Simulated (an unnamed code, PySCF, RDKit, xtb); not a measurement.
**Solving AlSiH3ClOF, step by step**

Only the formula AlSiH3ClOF is given. Aim: find the structure of lowest free energy at 298.15 K, then its properties.

Plan: many cheap relaxations first (GFN2-xTB), then density-functional screening, relaxation at PBE0-D3(BJ)/def2-SVP, vibrations and a final energy. The numbers are computed, not measured.

6 further runs of the same task are left out: 6 set aside as unsound or not needed.

## Step 1: Candidates

All bonding patterns within simple valence rules are listed by program: one Lewis structure each, at most two rings and one unusual centre or charged pair. O–O, O–halogen and N–halogen bonds and N–N–N chains are not drawn. That gives 38 candidates.

c001 O[SiH2][Al]([F])[Cl]; c006 [OH][Al]([F])[SiH2]Cl; c016 O[Si+](F)[AlH2-][Cl]; c095 [OH2+][Si-](Cl)[AlH][F]; c111 [F][AlH2-]/[O+]=[SiH]/Cl; c123 F/[SiH]=[O+]/[AlH2-][Cl]; c137 [F][Al@H-]([Cl])[O+]=[SiH2]; c139 [F][AlH][OH+][SiH-]Cl; c148 F[Si@H]1[OH+][Al@@H-]1[Cl]; c180 [OH][Al@-]([F])([SiH2+])[Cl]; c190 O[Si@](F)([AlH2])Cl; c228 [OH][Al@H-]([Cl])[SiH+]F; c284 [OH2+][SiH-][Al]([F])[Cl]; c291 [OH][AlH][Si@H](F)Cl; c299 [F][Al]([Cl])[O][SiH3]; c340 [F][Al@H-]1[OH+][Si@@H]1Cl; c469 F[Si@H](Cl)[O][AlH2]; c490 F/[SiH]=[O+]\[AlH2-][Cl]; c509 F[SiH-][OH+][AlH][Cl]; c535 [OH2+][Si-](F)[AlH][Cl]; c541 [F][AlH][O][SiH2]Cl; c561 F[Si@]1(Cl)[OH+][AlH2-]1; c586 [F][AlH2-]/[O+]=[SiH]\Cl; c605 [F][Al]([Cl])[OH+][SiH2-]; c618 F/[Si](Cl)=[O+]/[AlH3-]; c684 [F][Al@@H-]1[OH+][Si@@H]1Cl; c723 O[SiH+][Al@H-]([F])[Cl]; c731 O[Si+](Cl)[AlH2-][F]; c762 O[Si@H](Cl)[AlH][F]; c764 [OH][AlH2-][Si+](F)Cl; c775 F/[Si](Cl)=[O+]\[AlH3-]; c798 F[Si@@H]1[OH+][Al@@H-]1[Cl]; c854 [OH][Al@H-]([F])[SiH+]Cl; c921 [OH][Al]([Cl])[SiH2]F; c922 [F][Al@-]1([Cl])[OH+][SiH2]1; c987 F[SiH2][O][AlH][Cl]; c993 F[Si-](Cl)[OH+][AlH2]; c995 O[Si@H](F)[AlH][Cl].

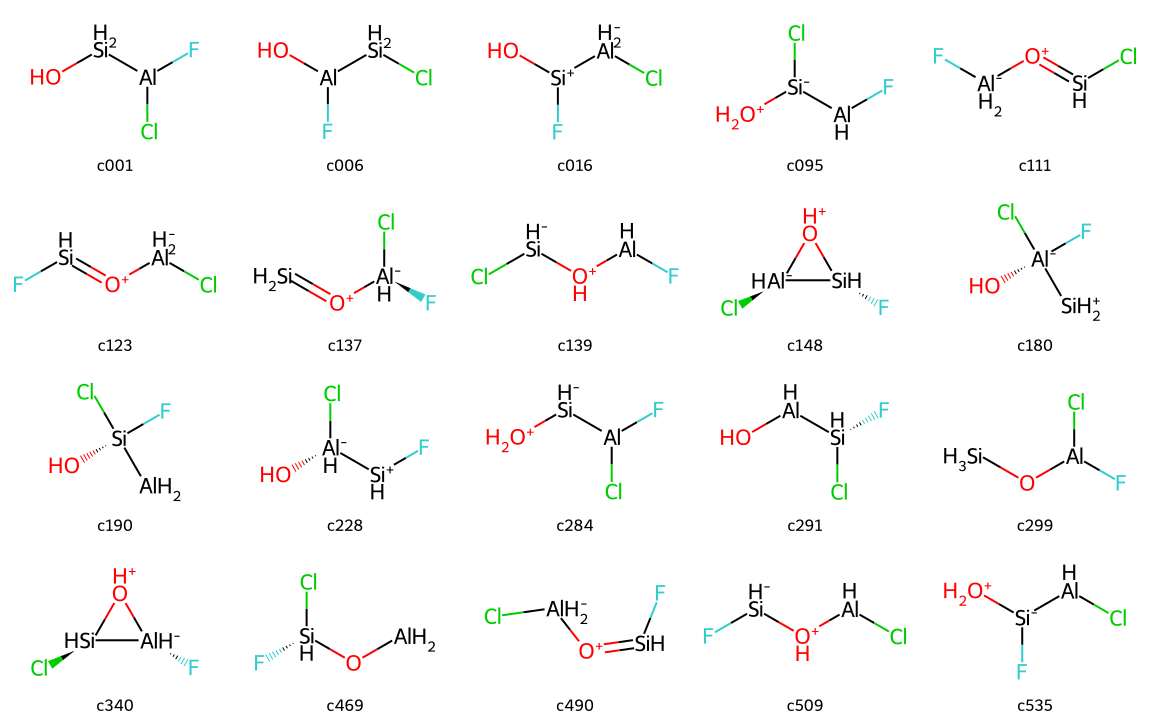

Structural formulas of the candidates (the first 20).

Candidates are built by distance geometry, with a force field where one applies, in up to four conformers (letters a to d). 10 starts with atoms placed at random are added, to find patterns that the rules miss.

## Step 2: Search with GFN2-xTB

All 70 starts are relaxed the same way. One of them, c618a (enumerated, embedded by distance geometry and UFF), in full:

start.xyz reads:

```xyz
8
c618a
Al    -0.030744     1.405559    -0.954130
Cl    -0.339765    -1.379101     1.331379
F     -1.481502    -2.776270    -1.361393
O     -0.679897    -0.101451    -1.560474
Si    -0.844687    -1.409983    -0.648854
H      1.437632     1.218218    -0.395587
H     -0.962664     1.985284     0.272246
H      0.002941     2.527733    -2.134309
```

Launch:

```sh
$ xtb start.xyz --gfn 2 --opt
```

The log of the run, shortened:

```text
* xtb version 6.7.1
[...]
          :  # basis functions                  41          :
[...]
          :  # electrons                        30          :
[...]
          :  Hamiltonian                  GFN2-xTB          :
[...]
          :  net charge                          0          :
          :  unpaired electrons                  0          :
[...]
   *** convergence criteria satisfied after 28 iterations ***
[...]
   *** GEOMETRY OPTIMIZATION CONVERGED AFTER 24 ITERATIONS ***
[...]
   *** convergence criteria satisfied after 3 iterations ***
[...]
         ::                     SUMMARY                     ::
         :::::::::::::::::::::::::::::::::::::::::::::::::::::
         :: total energy             -17.849615989556 Eh    ::
         :: gradient norm              0.000520304123 Eh/a0 ::
         :: HOMO-LUMO gap              1.709205787645 eV    ::
         ::.................................................::
         :: SCC energy               -17.929612162716 Eh    ::
         :: -> isotropic ES            0.079752369442 Eh    ::
         :: -> anisotropic ES          0.014276545818 Eh    ::
         :: -> anisotropic XC         -0.017927418523 Eh    ::
         :: -> dispersion             -0.006651740937 Eh    ::
         :: repulsion energy           0.079996173160 Eh    ::
         :: add. restraining           0.000000000000 Eh    ::
         :: total charge              -0.000000000000 e     ::
         :::::::::::::::::::::::::::::::::::::::::::::::::::::
[...]
        15        2.0000           -0.3646189              -9.9218 (HOMO)
        16                         -0.3018068              -8.2126 (LUMO)
[...]
          | TOTAL ENERGY              -17.849615989556 Eh   |
          | GRADIENT NORM               0.000520304123 Eh/α |
          | HOMO-LUMO GAP               1.709205787645 eV   |
           -------------------------------------------------
[...]
```

## Step 3: Distinct minima at GFN2-xTB

70 of the 70 relaxations converged; 12 ended on a minimum already found. 58 distinct structures remain, the lowest 22 here:

| label | start | SMILES after | spin | energy (kcal/mol) | note |
| --- | --- | --- | --- | --- | --- |
| c299a | drawn | [F][Al]([Cl])[O][SiH3] | singlet | 0.0 |  |
| c987a | drawn | F[SiH2][O][AlH][Cl] | singlet | 0.5 |  |
| c987b | drawn | F[SiH2][O][AlH][Cl] | singlet | 0.9 |  |
| c652 | random and drawn | [F][AlH][O][SiH2]Cl | singlet | 3.6 |  |
| c541b | drawn | [F][AlH][O][SiH2]Cl | singlet | 4.2 |  |
| c985 | random | [F][Al@H-]([Cl])[O+]=[SiH2] | singlet | 7.0 |  |
| c137a | drawn | [F][Al@H-]([Cl])[O+]=[SiH2] | singlet | 7.0 |  |
| c469a | drawn | F[Si@H](Cl)[O][AlH2] | singlet | 22.4 |  |
| c469b | drawn | F[Si@H](Cl)[O][AlH2] | singlet | 22.4 |  |
| c469c | drawn | F[Si@H](Cl)[O][AlH2] | singlet | 22.5 |  |
| c111a | drawn | [F][AlH2-]/[O+]=[SiH]/Cl | singlet | 25.9 |  |
| c586a | drawn | [F][AlH2-]/[O+]=[SiH]\Cl | singlet | 25.9 |  |
| c123a | drawn | F/[SiH]=[O+]/[AlH2-][Cl] | singlet | 30.7 |  |
| c490a | drawn | F/[SiH]=[O+]\[AlH2-][Cl] | singlet | 30.8 |  |
| c723a | drawn | [OH][SiH][AlH]([F])[Cl] ‡ | singlet | 35.1 |  |
| c762a | drawn | [OH][SiH][AlH]([F])[Cl] ‡ | singlet | 36.5 | bonds changed |
| c781 | random | [F][AlH]1([Cl])[OH][SiH]1 ‡ | singlet | 38.0 |  |
| c922a | drawn | [F][Al@-]1([Cl])[OH+][SiH2]1 | singlet | 38.1 |  |
| c180a | drawn | [F][Al@-]1([Cl])[OH+][SiH2]1 | singlet | 38.2 | bonds changed |
| c001b | drawn | O[SiH2][Al]([F])[Cl] | singlet | 41.8 |  |
| c001a | drawn | O[SiH2][Al]([F])[Cl] | singlet | 41.9 |  |
| c921a | drawn | [OH][Al]([Cl])[SiH2]F | singlet | 42.0 |  |

‡ marks the bonded skeleton alone, with all bonds drawn single: no Lewis structure was assigned that passes a check against the bond lengths.

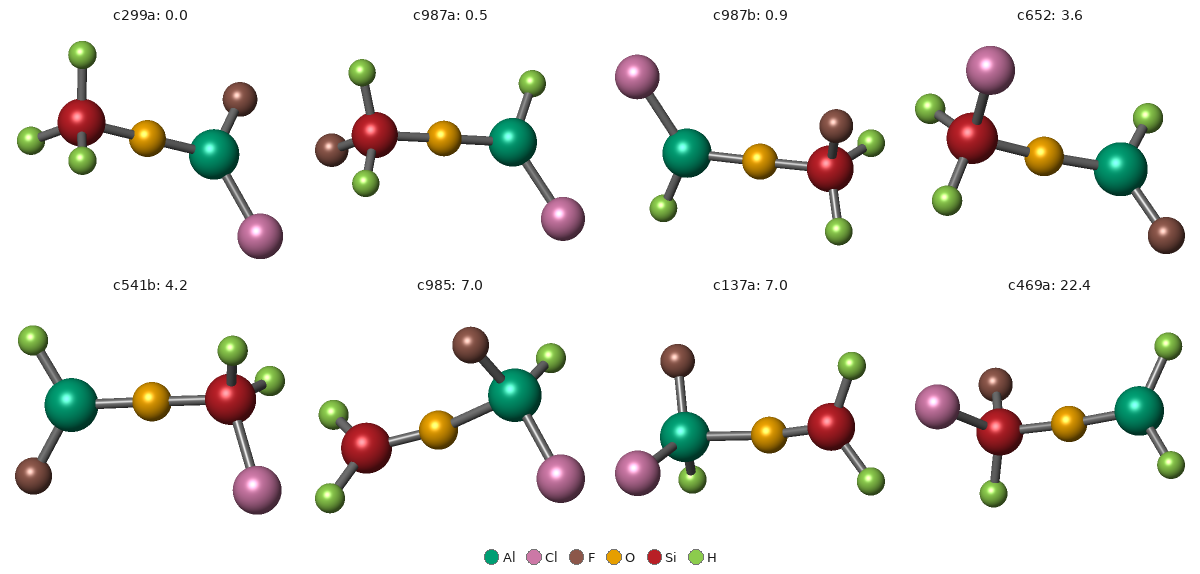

The 8 lowest minima that did not fall apart, with their GFN2-xTB energies in kcal/mol.

## Step 4: Second filter: single points

A choice of the minima (the low ones first, few conformers of a pattern, up to a cap) and the lowest that fell apart get a single point at r2SCAN-D4/def2-SVP on the tight-binding geometry, and one at HF/STO-3G for comparison. The lowest singlets are also tried as triplets at the same geometry (label ending in t). Within 40 kcal/mol but not screened, among others: c469c, c922a, c180a. The first, c299a:

input.yaml reads:

```yaml
crystal:
  periodic: [false, false, false]
  atoms:
    - {symbol: Al, position_ang: [1.323067, -0.266784, 0.573514]}
    - {symbol: Cl, position_ang: [1.947647, -1.844885, -0.512258]}
    - {symbol: F, position_ang: [2.377210, 0.721777, 1.370109]}
    - {symbol: O, position_ang: [-0.287954, 0.116964, 0.711558]}
    - {symbol: Si, position_ang: [-1.872288, 0.508999, 0.849108]}
    - {symbol: H, position_ang: [-2.054891, 1.027939, 2.202990]}
    - {symbol: H, position_ang: [-2.127726, 1.512032, -0.184068]}
    - {symbol: H, position_ang: [-2.607858, -0.735714, 0.618216]}
basis:
  gaussian:
    orbitals: def2-SVP
hamiltonian:
  xc: r2scan
  dispersion: d4
scf:
  lower_state_search: off
output: {orbitals: {seedname: orbitals}}
```

Launch:

```sh
$ dft run input.yaml --threads 1 --pin off --max-ram 2610MiB --events-out events.jsonl --progress --plain --runs-dir runs
```

The log of the run, shortened:

```text
Warning: RAYON_NUM_THREADS=1 ignored (pool sized by the plan → 1); use --threads N
Functional definition: r2SCAN
  name "r2SCAN"
[...]
1049 factors; their error is unknown
[...]
mean field -31799.66651725 eV, -1168.6161899210 hartree, gradient 1.2e-6 eV, S^2 0.000000; 0 other end points of the search recorded, 0 dependent functions left out
reference -31799.66652935 eV, -1168.6161903655 hartree; 32, 32 occupied and 65, 65 virtual orbitals, 1049 factors
Total energy: -31799.71151161 eV, -1168.6178434329 hartree
Checks for a lower state left out: stability, starts, cluster_reference, orbital_swaps, neighbouring_geometries, increment
```

It took 6.9 s on 1 thread of AMD EPYC (Zen 3), shared host.

Relative energies in kcal/mol, each column from its lowest structure that stays in one piece:

| label | SMILES | spin | GFN2-xTB | HF/STO-3G | r2SCAN-D4/def2-SVP |
| --- | --- | --- | --- | --- | --- |
| c299a | [F][Al]([Cl])[O][SiH3] | singlet | 0.0 | 0.0 | 0.0 |
| c987a | F[SiH2][O][AlH][Cl] | singlet | 0.5 | 13.1 | 8.3 |
| c987b | F[SiH2][O][AlH][Cl] | singlet | 0.9 | 13.5 | 8.4 |
| c652 | [F][AlH][O][SiH2]Cl | singlet | 3.6 | 23.5 | 12.7 |
| c541b | [F][AlH][O][SiH2]Cl | singlet | 4.2 | 24.2 | 12.9 |
| c469a | F[Si@H](Cl)[O][AlH2] | singlet | 22.4 | 37.3 | 22.2 |
| c469b | F[Si@H](Cl)[O][AlH2] | singlet | 22.4 | 37.6 | 22.4 |
| c137a | [F][Al@H-]([Cl])[O+]=[SiH2] | singlet | 7.0 | 52.8 | 46.8 |
| c985 | [F][Al@H-]([Cl])[O+]=[SiH2] | singlet | 7.0 | 53.9 | 47.2 |
| c123a | F/[SiH]=[O+]/[AlH2-][Cl] | singlet | 30.7 | 72.7 | 63.8 |
| c490a | F/[SiH]=[O+]\[AlH2-][Cl] | singlet | 30.8 | 73.0 | 63.8 |
| c762a | [OH][SiH][AlH]([F])[Cl] ‡ | singlet | 36.5 | 61.6 | 64.4 |
| c723a | [OH][SiH][AlH]([F])[Cl] ‡ | singlet | 35.1 | 62.2 | 64.8 |
| c586a | [F][AlH2-]/[O+]=[SiH]\Cl | singlet | 25.9 | 98.7 | 65.6 |
| c111a | [F][AlH2-]/[O+]=[SiH]/Cl | singlet | 25.9 | 99.1 | 65.7 |
| c580 | [ClH].[F][AlH2][O][Si] ‡ | singlet | 55.8 | 92.2 | 73.8 |
| c781 | [F][AlH]1([Cl])[OH][SiH]1 ‡ | singlet | 38.0 | 66.1 | 76.5 |
| c299at | [F][Al]([Cl])[O][SiH3] | triplet | – | – | 146.7 |
| c987at | F[SiH2][O][AlH][Cl] | triplet | – | – | 149.8 |

‡ marks the bonded skeleton alone, with all bonds drawn single: no Lewis structure was assigned that passes a check against the bond lengths.

Measured from c299a, GFN2-xTB misplaces c985 by 40 kcal/mol against r2SCAN-D4/def2-SVP, so minima dropped on its energies alone could hide the lowest isomer.

## Step 5: A second chance for lost patterns

Some ordinary bonding patterns rearranged or fell apart under GFN2-xTB. Their starts are relaxed at r2SCAN-D4/def2-SVP instead (label ending in r). The first, c291ar:

input.yaml reads:

```yaml
basis:
  gaussian: {orbitals: def2-SVP}
crystal:
  periodic: [false, false, false]
  atoms:
    - {symbol: Al, position_ang: [-0.428436, 0.952305, -0.039791]}
    - {symbol: Cl, position_ang: [0.060056, -0.962812, 3.013356]}
    - {symbol: F, position_ang: [-2.747407, -0.559687, 1.831836]}
    - {symbol: O, position_ang: [1.325607, 0.925147, -0.710341]}
    - {symbol: Si, position_ang: [-1.087834, -0.819312, 1.352231]}
    - {symbol: H, position_ang: [1.878133, 1.378413, -0.032577]}
    - {symbol: H, position_ang: [-1.370710, 2.124932, -0.356653]}
    - {symbol: H, position_ang: [-1.019834, -2.101236, 0.611325]}
output: {orbitals: {seedname: orbitals}}
scf: {lower_state_search: "off"}
hamiltonian: {xc: {name: r2SCAN}, dispersion: d4}
relax: {f_tol: 0.01}
```

Launch:

```sh
$ dft run input.yaml --threads 1 --pin off --max-ram 2610MiB --events-out events.jsonl --progress --plain --runs-dir runs
```

The log of the run, shortened:

```text
Warning: RAYON_NUM_THREADS=1 ignored (pool sized by the plan → 1); use --threads N
[...]
[... 2 set-up lines as earlier in the session ...]
[...]
1049 factors; their error is unknown
[...]
mean field -31796.51761114 eV, -1168.5004697558 hartree, gradient 2.2e-6 eV, S^2 0.000000; 0 other end points of the search recorded, 0 dependent functions left out
[...]
reference -31796.51762225 eV, -1168.5004701638 hartree; 32, 32 occupied and 65, 65 virtual orbitals, 1049 factors
[...]
Atom 4 at    -1.146996    -0.840154     1.254379 Å, force    -0.002889     0.002063     0.001980 eV/Å
Atom 5 at     1.768688     1.231852     0.611413 Å, force     0.000267    -0.004566     0.004024 eV/Å
Atom 6 at    -1.339283     1.742359    -1.319325 Å, force     0.002274    -0.001851     0.003808 eV/Å
Atom 7 at    -1.666093    -2.124509     0.698654 Å, force    -0.000237    -0.000281    -0.001223 eV/Å
Dipole moment:     0.075123    -0.060057    -0.212423 e Å
Checks for a lower state left out: stability, starts, cluster_reference, orbital_swaps, neighbouring_geometries, increment
```

It took 3.9 min on 1 thread of AMD EPYC (Zen 3), shared host.

Energies at r2SCAN-D4/def2-SVP after that relaxation, from the lowest structure of the screen (which was not relaxed at this level):

| label | SMILES | spin | energy (kcal/mol) |
| --- | --- | --- | --- |
| c291ar | [OH][AlH][Si@H](F)Cl | singlet | 52.8 |
| c762ar | O[Si@H](Cl)[AlH][F] | singlet | 49.8 |

(Part 1 of 3 ends here.)
